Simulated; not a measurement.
Input file:

```
crystal:
  periodic: [false, false, false]
  atoms:
    - {symbol: C, position_ang: [0.041360, 0.785724, -1.484860]}
    - {symbol: B, position_ang: [-0.143362, -0.471186, -0.592211]}
    - {symbol: Zn, position_ang: [-0.076753, -0.477003, 1.455445]}
    - {symbol: O, position_ang: [-0.012056, -0.367813, 3.238613]}
    - {symbol: H, position_ang: [-0.469553, 0.734420, -2.450481]}
    - {symbol: H, position_ang: [-0.127543, 1.757900, -1.021095]}
    - {symbol: H, position_ang: [1.120045, 0.743307, -1.727953]}
    - {symbol: H, position_ang: [-0.262665, -1.524908, -1.159780]}
    - {symbol: H, position_ang: [-0.069473, -1.180441, 3.742343]}
basis:
  gaussian: {orbitals: def2-TZVPP}
hamiltonian: {xc: pbe0, dispersion: d4}
output: {orbitals: {seedname: orbitals}}
```

Launched as:

```sh
dft run in.yaml --threads 4 --pin off --events-out ev --progress --plain --max-ram 10444MiB
```

Geometry: PBE0-D4/def2-TZVP.

Theory: RKS PBE0-D4/def2-TZVPP.

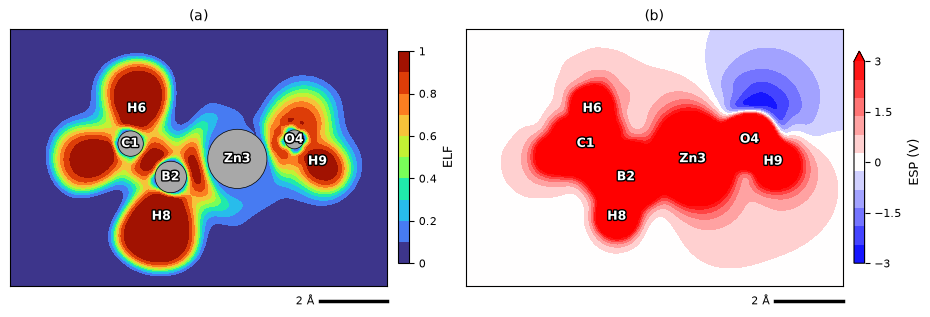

CH₅BOZn (SMILES C[BH][Zn][OH]). (a) ELF; (b) molecular electrostatic potential on the plane of atoms Zn3, O4 and H9. Grey discs cover the atomic cores in the ELF map.

Describe what can be read from this map.

Answer. The section cuts through C, B, Zn, O and H sites.
C–B (1.55 Å): the ELF peaks at about 0.95 between the atoms; a shared electron pair.
Zn–O (1.79 Å): the ELF peaks at about 0.85 in the valence shell of O, 0.6 Å from its nucleus, and is about 0.20 at the midpoint.
Zn–B (2.05 Å): the ELF peaks at about 0.95 in the valence shell of B, 0.8 Å from its nucleus, and is about 0.60 at the midpoint.
O–H (0.96 Å): the ELF climbs to about 1 towards the hydrogen, as it does in any bond to H: a covalent bond by its length.
C–H (1.09 Å): the ELF climbs to about 1 towards the hydrogen (an ordinary covalent bond to hydrogen).
The ELF also peaks beside O4, away from the bonds: lone-pair regions.
Outside the dense part of the molecule the potential is most negative (−2.9 V) near O4.

The PBE0-D4/def2-TZVPP single point behind this (9 atoms in its input) took 1.6 s (wall time) on 4 threads of Intel Xeon Platinum 8488C. The host was shared, so the time is rough. The program was a development build.
